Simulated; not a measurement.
# Eu: one change and its effect

System: Eu (1 atom in the cell).
Method of run A: DFT, B3LYP, plane waves (420 eV) with PAW, scalar-relativistic, spin-polarised.

Text and figures count atoms from 1; the logs count them from 0 in places.

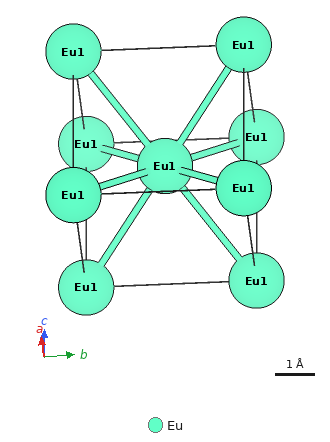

**Figure 1.** The structure as given in the input (ball-and-stick view of the cell 2 times as large as that of the calculation, set on its symmetry axes, seen at an oblique angle; atoms are numbered from 1 in the order of the input). Near neighbours in the crystal (not all of them lie inside the picture): Eu has 8 Eu at 3.86 Å.

**Input file, run A**
```yaml
crystal:
  lattice:
    - [-2.2287966063, 2.2287966063, 2.2287966063]
    - [2.2287966063, -2.2287966063, 2.2287966063]
    - [2.2287966063, 2.2287966063, -2.2287966063]
  atoms:
    - { symbol: Eu, position: [0.0, 0.0, 0.0], spin: 6.999 }
hamiltonian:
  xc: b3lyp
  pseudopotentials:
    kind: paw
    paw:
      Eu: "pseudopotentials/Eu.paw"
basis:
  ecutwfc: 420
  fft_grid_basis: typed
kpoints:
  mp_grid: { grid: [5, 5, 5], shift: [0, 0, 0] }
magnetization:
  spin_polarized: true
scf:
  occupations: { method: fermi_dirac, width: 0.1 }
```

Hardware: 4 threads of an x86-64 CPU, shared host.

**Output, shortened to warnings, some set-up lines, iterations and results (run A)**
```
Basis set: ecut = 420 eV, 887 PW (Γ), exchange–correlation on 54×54×54 points (8 copies of the dense FFT grid, shifted against one another)
Symmetry: 48 space group operations
k-points: 10 of 125
Initial density: superposition of atomic densities (chi_scale 0.1, normalization cell)
[...]
SCF iter   1: F=—  HF=-8777.863801 eV  |F-HF|=—  |Δ(HF+E_count)|=         —  Δρ=3.12e-1 (↑3.12e-1 ↓2.25e-1)  dr2=3.21e0  dr2_m=2.91e1  M=7.788 μB ∫|m|=7.788 μB  β_m=1.00  …
SCF iter   2: F=—  HF=-8770.297507 eV  |F-HF|=—  |Δ(HF+E_count)|=    7.57e0  Δρ=5.30e-2 (↑5.30e-2 ↓2.79e-2)  dr2=3.40e-1  dr2_m=6.35e-1  M=7.444 μB ∫|m|=7.444 μB  β_m=1.00  …
SCF iter   3: F=—  HF=-8773.307830 eV  |F-HF|=—  |Δ(HF+E_count)|=    3.01e0  Δρ=1.00e-2 (↑1.00e-2 ↓4.77e-3)  dr2=6.66e-2  dr2_m=8.97e-3  M=7.274 μB ∫|m|=7.274 μB  β_m=0.30  …
SCF iter   4: F=—  HF=-8776.458866 eV  |F-HF|=—  |Δ(HF+E_count)|=    3.15e0  Δρ=8.94e-3 (↑8.94e-3 ↓7.14e-3)  dr2=3.36e-3  dr2_m=2.49e-2  M=7.217 μB ∫|m|=7.217 μB  β_m=0.30  …
SCF iter   5: F=—  HF=-8778.218165 eV  |F-HF|=—  |Δ(HF+E_count)|=    1.76e0  Δρ=8.60e-3 (↑3.15e-3 ↓8.60e-3)  dr2=2.45e-2  dr2_m=1.07e-2  M=7.227 μB ∫|m|=7.227 μB  β_m=1.00  …
[... 31 lines ...]
SCF iter   3: F=—  HF=-8780.317585 eV  |F-HF|=—  |Δ(HF+E_count)|=   7.34e-7  Δρ=3.20e-5 (↑3.20e-5 ↓1.81e-5)  dr2=6.69e-7  dr2_m=6.70e-8  M=7.235 μB ∫|m|=7.235 μB  β_m=0.57  …
SCF iter   4: F=—  HF=-8780.317586 eV  |F-HF|=—  |Δ(HF+E_count)|=   1.14e-6  Δρ=1.23e-5 (↑1.23e-5 ↓6.60e-6)  dr2=1.60e-7  dr2_m=1.01e-8  M=7.235 μB ∫|m|=7.235 μB  β_m=0.78  …
SCF iter   5: F=—  HF=-8780.317586 eV  |F-HF|=—  |Δ(HF+E_count)|=   2.23e-7  Δρ=1.31e-5 (↑1.31e-5 ↓4.16e-6)  dr2=1.05e-7  dr2_m=1.01e-8  M=7.236 μB ∫|m|=7.236 μB  β_m=0.89  …
SCF iter   6: F=-8780.317586 eV  HF=-8780.317586 eV  |F-HF|=2.61e-9  |Δ(HF+E_count)|=   2.69e-9  Δρ=3.49e-6 (↑3.49e-6 ↓1.29e-6)  dr2=6.56e-9  dr2_m=9.54e-10  M=7.236 μB …
SCF 3 converged in 6 iterations: F = -8780.317586 eV  dr2 = 6.56e-9
hybrid outer 2: dexx = +9.447e-6 eV, tail = 2.26e-7 eV, Δε = 2.13e-2 eV (about 1.12e-3 eV left of the loop's levels)
this state was not tested for a lower state beside it, because the functional holds exact exchange (a hybrid, or Hartree-Fock), whose exchange loop this test does not read (fock_operator); the stability check (scf.self_checks: high) cannot read this state: a pseudopotential is PAW: the check reads …
hybrid SCF converged: 2 outer / 17 inner (+21 warm-up), last move |dexx| = 9.45e-6 eV, tail = 2.26e-7 eV
Magnetization: 7.2356 μB (12.1178 up, 4.8822 down)
Absolute magnetization: 7.2356 μB (∫|ρ↑−ρ↓|, with the PAW one-centre terms)
Spin contamination: 0.0054 ħ² per cell (⟨S²⟩ above its minimum at these occupations)
Per-site moments (μB) at R_I (Å): [(7.0723202557455025, 1.592410446762584)]
Free energy (F): -8780.317586 eV
Frozen-core exchange: fock
Harris-Foulkes:  -8780.317586 eV  (|F-HF|=2.61e-9)
Internal energy: -8780.308620 eV  (E = F + TS)
E sigma→0 (E₀):  -8780.313103 eV
Entropy (-TS):   -0.008966 eV (-8.966 meV/atom)
Fermi energy:    9.020978 eV
--- Per-component energies (eV) ---
  E_band       = -73.202367
  E_kinetic    = 344.514668
  E_local      = -2215.395955  (includes V_loc(G=0)·N_el)
  E_nonlocal   = 485.266912
  E_hartree    = 884.602053
  E_xc         = -141.479376
  E_vxc        = -160.970060  (∫ρ·V_xc dr)
  E_exx        = -46.683160  (= α·E_x^exact, valence–valence)
  E_paw        = -6392.787478  (= ΣΔE_a)
  E_vpaw       = -202.458159  (= ΣTr[D̂ρ^β])
  E_aug_tail   = 0.000000  (compensation charges beyond the density's cutoff)
  E_ewald      = -1698.748667
  E_core_change = 0.402383  (= ΣΔE_core)
  E_smearing   = -0.008966  (= −TS)
  E_closure    = -0.000000  (closes the sum)
  Σ components = -8780.317586   (vs F -8780.317586, Δ=0.00e0)
  guard bands above this table: 1 of the run's 16 bands, where the rule asks 2: the bands that hold charge and the lowest empty level above them stay in the table. The solve was not asked for them (output.publish_guard_bands: true or output.eigenvalues: true publishes all)
```

Run B used a changed input.

**The two runs side by side**

| quantity | run A | run B |
| --- | --- | --- |
| outcome | converged | converged |
| free energy per atom (eV) | −8780.3176 | −8787.4302 |
| energy per atom, smearing taken to zero (eV) | −8780.3131 | −8787.4021 |
| net moment of the cell (μB) | 7.24 | 7.17 |
| absolute moment of the cell (μB) | 7.24 | 7.17 |
| SCF iterations | 38 | 11 |
| irreducible k-points | 10 | 10 |
| plane waves at Γ | 887 | 887 |
| wall time (shared host) | 9.7 s | 1.1 s |

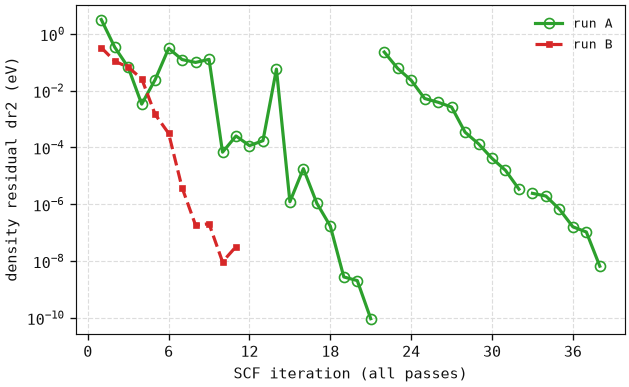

**Figure 2.** Convergence of the two runs: density residual dr2 against the SCF iteration. A break in a curve parts two SCF passes. Run A takes 38 iterations in all, and run B takes 11.

Which change of the input explains these differences?

The change (lines with − go, lines with + come):
```diff
-  xc: b3lyp
+  xc: blyp
```

The total energies belong to different methods, so their difference says nothing on which is more stable or more accurate. The net moment of the cell goes from 7.24 to 7.17 μB. The functional changes from b3lyp to BLYP. The SCF takes 11 iterations against 38.

**Output, shortened to warnings, some set-up lines, iterations and results (run B)**
```
Basis set: ecut = 420 eV, 887 PW (Γ), exchange–correlation on 54×54×54 points (8 copies of the dense FFT grid, shifted against one another)
Symmetry: 48 space group operations
k-points: 10 of 125
Initial density: superposition of atomic densities (chi_scale 0.1, normalization cell)
[...]
SCF iter   1: F=—  HF=-8786.445589 eV  |F-HF|=—  |Δ(HF+E_count)|=         —  Δρ=4.55e-2 (↑4.55e-2 ↓1.84e-2)  dr2=3.29e-1  dr2_m=3.94e-1  M=7.121 μB ∫|m|=7.121 μB  β_m=0.30  …
SCF iter   2: F=—  HF=-8786.737684 eV  |F-HF|=—  |Δ(HF+E_count)|=   2.92e-1  Δρ=2.83e-2 (↑2.83e-2 ↓1.30e-2)  dr2=1.10e-1  dr2_m=1.65e-1  M=7.106 μB ∫|m|=7.106 μB  β_m=0.47  …
SCF iter   3: F=—  HF=-8787.129524 eV  |F-HF|=—  |Δ(HF+E_count)|=   3.92e-1  Δρ=1.59e-2 (↑1.59e-2 ↓4.00e-3)  dr2=6.70e-2  dr2_m=3.66e-2  M=7.119 μB ∫|m|=7.119 μB  β_m=0.71  …
SCF iter   4: F=—  HF=-8787.396914 eV  |F-HF|=—  |Δ(HF+E_count)|=   2.67e-1  Δρ=4.63e-3 (↑4.63e-3 ↓2.90e-3)  dr2=2.64e-2  dr2_m=1.42e-3  M=7.159 μB ∫|m|=7.159 μB  β_m=0.86  …
SCF iter   5: F=—  HF=-8787.425666 eV  |F-HF|=—  |Δ(HF+E_count)|=   2.88e-2  Δρ=8.11e-4 (↑8.11e-4 ↓7.31e-4)  dr2=1.46e-3  dr2_m=2.02e-5  M=7.178 μB ∫|m|=7.178 μB  β_m=0.93  …
SCF iter   6: F=—  HF=-8787.426129 eV  |F-HF|=—  |Δ(HF+E_count)|=   4.63e-4  Δρ=5.69e-4 (↑5.69e-4 ↓2.50e-4)  dr2=3.13e-4  dr2_m=3.58e-5  M=7.172 μB ∫|m|=7.172 μB  β_m=0.96  …
SCF iter   7: F=—  HF=-8787.426174 eV  |F-HF|=—  |Δ(HF+E_count)|=   4.50e-5  Δρ=7.38e-5 (↑7.38e-5 ↓4.71e-5)  dr2=3.79e-6  dr2_m=4.92e-7  M=7.172 μB ∫|m|=7.172 μB  β_m=0.98  …
SCF iter   8: F=—  HF=-8787.430215 eV  |F-HF|=—  |Δ(HF+E_count)|=   4.04e-3  Δρ=1.45e-5 (↑1.45e-5 ↓1.24e-5)  dr2=1.82e-7  dr2_m=1.89e-8  M=7.172 μB ∫|m|=7.172 μB  β_m=0.99  …
SCF iter   9: F=—  HF=-8787.430216 eV  |F-HF|=—  |Δ(HF+E_count)|=   9.83e-7  Δρ=2.28e-5 (↑2.28e-5 ↓3.27e-6)  dr2=2.05e-7  dr2_m=5.01e-8  M=7.172 μB ∫|m|=7.172 μB  β_m=0.99  …
SCF iter  10: F=—  HF=-8787.430216 eV  |F-HF|=—  |Δ(HF+E_count)|=   3.45e-7  Δρ=5.04e-6 (↑5.04e-6 ↓9.80e-7)  dr2=9.35e-9  dr2_m=2.83e-9  M=7.172 μB ∫|m|=7.172 μB  β_m=1.00  …
SCF iter  11: F=-8787.430216 eV  HF=-8787.430216 eV  |F-HF|=3.13e-8  |Δ(HF+E_count)|=   2.33e-8  Δρ=9.02e-6 (↑9.02e-6 ↓6.24e-7)  dr2=3.20e-8  dr2_m=8.15e-9  M=7.172 μB …
SCF 1 converged in 11 iterations: F = -8787.430216 eV  dr2 = 3.20e-8
SCF converged after 11 iterations
Magnetization: 7.1722 μB (12.0861 up, 4.9139 down)
Absolute magnetization: 7.1722 μB (∫|ρ↑−ρ↓|, with the PAW one-centre terms)
Spin contamination: 0.0062 ħ² per cell (⟨S²⟩ above its minimum at these occupations)
Per-site moments (μB) at R_I (Å): [(6.983323841416219, 1.592410446762584)]
Free energy (F): -8787.430216 eV
Harris-Foulkes:  -8787.430216 eV  (|F-HF|=3.13e-8)
Internal energy: -8787.374037 eV  (E = F + TS)
E sigma→0 (E₀):  -8787.402126 eV
Entropy (-TS):   -0.056179 eV (-56.179 meV/atom)
Fermi energy:    9.069140 eV
--- Per-component energies (eV) ---
  E_band       = -48.836345
  E_kinetic    = 349.348616
  E_local      = -2199.568904  (includes V_loc(G=0)·N_el)
  E_nonlocal   = 473.979911
  E_hartree    = 872.809923
  E_xc         = -173.173883
  E_vxc        = -197.803213  (∫ρ·V_xc dr)
  E_paw        = -6412.169036  (= ΣΔE_a)
  E_vpaw       = -220.402302  (= ΣTr[D̂ρ^β])
  E_aug_tail   = 0.000000  (compensation charges beyond the density's cutoff)
  E_ewald      = -1698.748667
  E_core_change = 0.148002  (= ΣΔE_core)
  E_smearing   = -0.056179  (= −TS)
  E_closure    = -0.000000  (closes the sum)
  Σ components = -8787.430216   (vs F -8787.430216, Δ=0.00e0)
```

For both runs: The electronic state found may not be the lowest one. For run A: Warnings: the state was not tested for a lower one.
